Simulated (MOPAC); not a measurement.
**C2H5O (methoxymethyl) at AM1**

What is the adiabatic ionisation energy of C2H5O (methoxymethyl) at AM1? 

The results are computed with MOPAC 23.2.5.

8 further runs of the same task are left out: 1 that didn't finish, 7 set aside as unsound or not needed.

## (1) The molecule

C2H5O: 8 atoms, total charge 0, spin state doublet. SMILES: `[CH2]OC`. All atoms were displaced at random from a relaxed shape. The run starts from this shape.

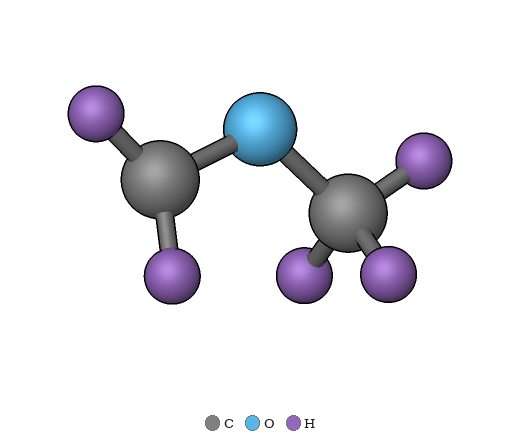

Viewed from a chosen angle; carbon grey, oxygen blue, hydrogen purple.

## (2) A geometry optimisation at AM1

Contents of input.mop:

```
AM1 CYCLES=300 DISP MULLIK PRECISE EF CHARGE=0 GNORM=0.05 AUX(PRECISION=6) THREADS=1
optimise of C2H5O

C     -0.580527     0.922183    -0.744081
O      0.584829     0.294478    -0.453210
C      0.520647    -0.739948     0.445926
H     -1.399367     0.819193    -0.016696
H     -0.512398     1.771547    -1.384405
H      0.084376    -0.435877     1.407638
H      1.511720    -1.120535     0.618777
H     -0.097451    -1.574451     0.038603
```

Started as:

```
$ mopac input.mop
```

input.out:

```text
MOPAC v23.2.5
AM1 CALCULATION RESULTS
[...]
 *  GNORM      - EXIT WHEN GRADIENT NORM DROPS BELOW 0.050
[...]
           Empirical Formula: C2 H5 O  =     8 atoms
      MOLECULAR POINT GROUP   :   C1
[...]
 CYCLE:     1 TIME:   0.000 TIME LEFT:  2.00D  GRAD.:   119.615 HEAT: -17.90395
[...]
 CYCLE:    40 TIME:   0.000 TIME LEFT:  2.00D  GRAD.:     0.043 HEAT: -22.80392
[...]
     SCF FIELD WAS ACHIEVED
[...]
                              SUM =        -22.80392 KCAL/MOL = FINAL HEAT OF FORMATION
          TOTAL ENERGY            =       -644.40260 EV
          ELECTRONIC ENERGY       =      -1677.41293 EV
          CORE-CORE REPULSION     =       1033.01033 EV
          COSMO AREA              =         86.66 SQUARE ANGSTROMS
          COSMO VOLUME            =         68.71 CUBIC ANGSTROMS
          GRADIENT NORM           =          0.04294          =       0.01518 PER ATOM
          IONIZATION POTENTIAL    =          8.550671 EV
          ALPHA SOMO LUMO (EV)    =         -8.551  2.827
          BETA  SOMO LUMO (EV)    =        -11.777  1.792
          NO. OF ALPHA ELECTRONS  =         10
          NO. OF BETA  ELECTRONS  =          9
          MOLECULAR WEIGHT        =         45.0609         POINT GROUP:  Cs
[...]
                             CARTESIAN COORDINATES
   1    C       -0.576035795     0.956775102    -0.695615395
   2    O        0.594583248     0.315477795    -0.464150017
   3    C        0.510331099    -0.763339801     0.467348000
   4    H       -1.496485994     0.659133619    -0.201371081
   5    H       -0.473768608     1.772638596    -1.410287803
   6    H        0.171838441    -0.389694584     1.463575805
   7    H        1.555172855    -1.156734248     0.524796868
   8    H       -0.188632428    -1.547798490     0.089533020
           Empirical Formula: C2 H5 O  =     8 atoms
      MOLECULAR POINT GROUP   :   Cs
[...]
              NET ATOMIC CHARGES AND DIPOLE CONTRIBUTIONS
  ATOM NO.   TYPE          CHARGE      No. of ELECS.   s-Pop       p-Pop
    1          C          -0.253709        4.2537     1.29444     2.95927
    2          O          -0.186387        6.1864     1.86335     4.32304
    3          C          -0.082213        4.0822     1.24515     2.83706
    4          H           0.125917        0.8741     0.87408
    5          H           0.153496        0.8465     0.84650
    6          H           0.070446        0.9296     0.92955
    7          H           0.102001        0.8980     0.89800
    8          H           0.070450        0.9296     0.92955
 DIPOLE           X         Y         Z       TOTAL
 POINT-CHG.    -0.530    -0.664     0.700     1.100
 HYBRID        -0.284    -0.121     0.177     0.356
 SUM           -0.814    -0.785     0.877     1.431
[...]
                    (S**2)  =    0.757607
[...]
 * JOB ENDED NORMALLY *
[...]
```

Run time: 0.1 s. Hardware: 1 thread of Arm Neoverse V1, shared host.

The path in brief:

| step | energy from the first frame kept (eV) | largest force (eV/Å) |
| --- | --- | --- |
| 0 | 0.0000 | 3.3319 |
| 2 | -0.0740 | 1.9996 |
| 4 | -0.1806 | 1.2396 |
| 6 | -0.1991 | 0.4158 |
| 8 | -0.2047 | 0.1983 |
| 10 | -0.2087 | 0.1362 |
| 12 | -0.2094 | 0.0409 |
| 14 | -0.2097 | 0.0423 |
| 16 | -0.2099 | 0.0262 |
| 18 | -0.2103 | 0.0340 |
| 20 | -0.2107 | 0.0296 |
| 22 | -0.2109 | 0.0308 |
| 24 | -0.2112 | 0.0287 |
| 26 | -0.2114 | 0.0164 |
| 28 | -0.2116 | 0.0226 |
| 30 | -0.2120 | 0.0510 |
| 32 | -0.2124 | 0.0201 |
| 34 | -0.2125 | 0.0052 |
| 36 | -0.2125 | 0.0023 |
| 38 | -0.2125 | 0.0013 |
| 39 | -0.2125 | 0.0015 |

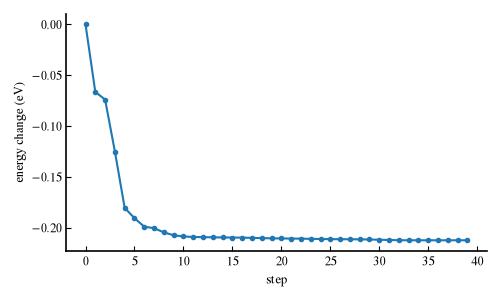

Energy along the run.

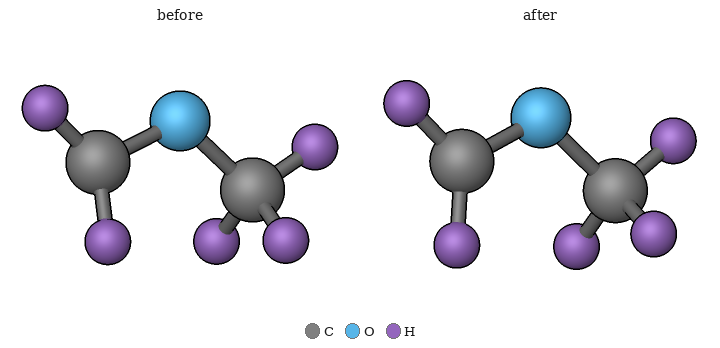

Before and after, at one scale.

After the run. Bond lengths: C1–O2 1.355 Å, O2–C3 1.428 Å, C1–H4 1.086 Å, C1–H5 1.089 Å, C3–H6 1.117 Å, C3–H7 1.118 Å, C3–H8 1.117 Å. Angles: C1–O2–C3 114.7°, O2–C1–H4 121.7°, O2–C1–H5 112.7°, O2–C3–H6 110.3°, O2–C3–H7 104.1°, O2–C3–H8 110.3°, H4–C1–H5 125.7°, H6–C3–H7 110.8°, H6–C3–H8 110.3°, H7–C3–H8 110.8°.

## (3) The singlet cation: a geometry optimisation at AM1

Contents of job.mop:

```
AM1 DISP GNORM=0.05 CYCLES=300 CHARGE=1 AUX(PRECISION=9) THREADS=1
optimise of C2H5O

C     -0.576036 +1     0.956775 +1    -0.695615 +1
O      0.594583 +1     0.315478 +1    -0.464150 +1
C      0.510331 +1    -0.763340 +1     0.467348 +1
H     -1.496486 +1     0.659134 +1    -0.201371 +1
H     -0.473769 +1     1.772639 +1    -1.410288 +1
H      0.171838 +1    -0.389695 +1     1.463576 +1
H      1.555173 +1    -1.156734 +1     0.524797 +1
H     -0.188632 +1    -1.547798 +1     0.089533 +1
```

Started as:

```
$ mopac job.mop
```

job.out:

```text
MOPAC v23.2.5
AM1 CALCULATION RESULTS
[...]
 *  GNORM      - EXIT WHEN GRADIENT NORM DROPS BELOW 0.050
[...]
           Empirical Formula: C2 H5 O  =     8 atoms
      MOLECULAR POINT GROUP   :   Cs
[...]
 CYCLE:     1 TIME:   0.000 TIME LEFT:  2.00D  GRAD.:   166.616 HEAT:  163.9784
[...]
 CYCLE:    22 TIME:   0.000 TIME LEFT:  2.00D  GRAD.:     0.049 HEAT:  158.2717
[...]
     SCF FIELD WAS ACHIEVED
[...]
                              SUM =        158.27170 KCAL/MOL = FINAL HEAT OF FORMATION
          TOTAL ENERGY            =       -636.55042 EV
          ELECTRONIC ENERGY       =      -1668.60574 EV
          CORE-CORE REPULSION     =       1032.05532 EV
          COSMO AREA              =         87.20 SQUARE ANGSTROMS
          COSMO VOLUME            =         69.04 CUBIC ANGSTROMS
          GRADIENT NORM           =          0.04895          =       0.01731 PER ATOM
          IONIZATION POTENTIAL    =         18.865626 EV
          HOMO LUMO ENERGIES (EV) =        -18.866 -7.093
          NO. OF FILLED LEVELS    =          9
          MOLECULAR WEIGHT        =         45.0609         POINT GROUP:  Cs
[...]
                             CARTESIAN COORDINATES
   1    C       -0.552007275     0.966423717    -0.712714185
   2    O        0.526317092     0.325051745    -0.449234971
   3    C        0.524954611    -0.799285518     0.494242755
   4    H       -1.534630789     0.721486521    -0.257293726
   5    H       -0.422589464     1.800934167    -1.446081709
   6    H        0.222061491    -0.419099174     1.499669026
   7    H        1.600980002    -1.121702055     0.471398525
   8    H       -0.159141916    -1.591438688     0.105315062
           Empirical Formula: C2 H5 O  =     8 atoms
      MOLECULAR POINT GROUP   :   Cs
[...]
              NET ATOMIC CHARGES AND DIPOLE CONTRIBUTIONS
  ATOM NO.   TYPE          CHARGE      No. of ELECS.   s-Pop       p-Pop
    1          C           0.239633        3.7604     1.34274     2.41763
    2          O          -0.046623        6.0466     1.85218     4.19444
    3          C          -0.105090        4.1051     1.28208     2.82301
    4          H           0.195549        0.8045     0.80445
    5          H           0.235612        0.7644     0.76439
    6          H           0.147866        0.8521     0.85213
    7          H           0.185882        0.8141     0.81412
    8          H           0.147171        0.8528     0.85283
 DIPOLE           X         Y         Z       TOTAL
 POINT-CHG.    -2.295     1.032    -0.281     2.532
 HYBRID        -0.245    -0.035     0.091     0.264
 SUM           -2.540     0.997    -0.190     2.735
[...]
 * JOB ENDED NORMALLY *
[...]
```

Wall time 0.06 s (1 thread of Arm Neoverse V1, shared host).

The path in brief:

| step | energy from the first frame kept (eV) | largest force (eV/Å) |
| --- | --- | --- |
| 0 | 0.0000 | 5.0632 |
| 1 | -0.0136 | 6.5548 |
| 2 | -0.1847 | 1.6826 |
| 3 | -0.2117 | 1.0830 |
| 4 | -0.2175 | 0.7120 |
| 5 | -0.2230 | 0.7673 |
| 6 | -0.2319 | 0.3571 |
| 7 | -0.2349 | 0.1730 |
| 8 | -0.2371 | 0.1542 |
| 9 | -0.2408 | 0.1851 |
| 10 | -0.2446 | 0.0947 |
| 11 | -0.2464 | 0.1358 |
| 12 | -0.2468 | 0.0792 |
| 13 | -0.2472 | 0.0440 |
| 14 | -0.2474 | 0.0257 |
| 15 | -0.2474 | 0.0069 |
| 16 | -0.2474 | 0.0062 |
| 17 | -0.2475 | 0.0058 |
| 18 | -0.2475 | 0.0047 |
| 19 | -0.2475 | 0.0023 |
| 20 | -0.2475 | 0.0015 |
| 21 | -0.2475 | 0.0011 |

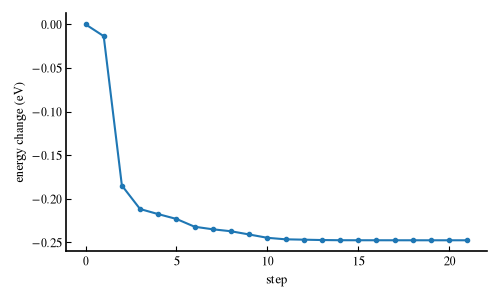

Energy along the run.

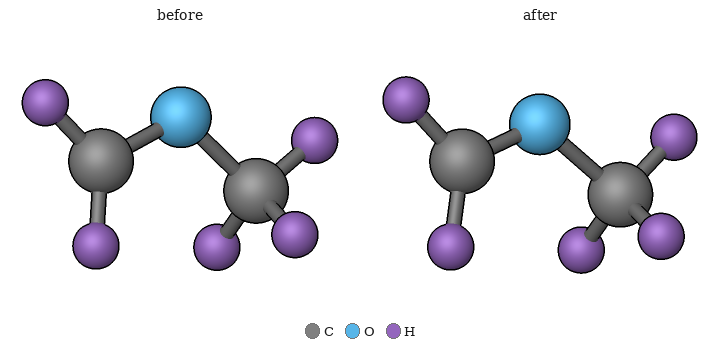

Before and after, at one scale.

After the run. Bond lengths: C1–O2 1.282 Å, O2–C3 1.468 Å, C1–H4 1.110 Å, C1–H5 1.118 Å, C3–H6 1.117 Å, C3–H7 1.124 Å, C3–H8 1.117 Å. Angles: C1–O2–C3 121.0°, O2–C1–H4 123.3°, O2–C1–H5 114.2°, O2–C3–H6 108.6°, O2–C3–H7 101.9°, O2–C3–H8 108.7°, H4–C1–H5 122.4°, H6–C3–H7 112.1°, H6–C3–H8 112.9°, H7–C3–H8 112.1°.

## (4) Results

Level: AM1.

```
                                                               quantity           value
                                    run 1, AM1: total energy at the end    -23.68136 Eh
                                              run 1, AM1: dipole moment          1.43 D
                                 run 1, AM1: HOMO energy (over α and β)        -8.55 eV
                                 run 1, AM1: LUMO energy (over α and β)         1.79 eV
                                          run 1, AM1: heat of formation  -22.8 kcal/mol
                                                       run 1, AM1: ⟨S²⟩           0.758
                                singlet cation: total energy at the end    -23.39280 Eh
                                            singlet cation: HOMO energy       -18.87 eV
                                            singlet cation: LUMO energy        -7.09 eV
                                          singlet cation: HOMO–LUMO gap        11.77 eV
                                      singlet cation: heat of formation  158.3 kcal/mol
adiabatic ionisation energy (to the singlet cation, no zero-point term)        7.852 eV
```

In words: The adiabatic ionisation energy (to the singlet cation, no zero-point term) is 7.85 eV (181 kcal/mol). The optimisation (run 1, AM1) took 39 steps and changed the energy by -0.212 eV. The optimisation (singlet cation) took 21 steps and changed the energy by -0.247 eV.
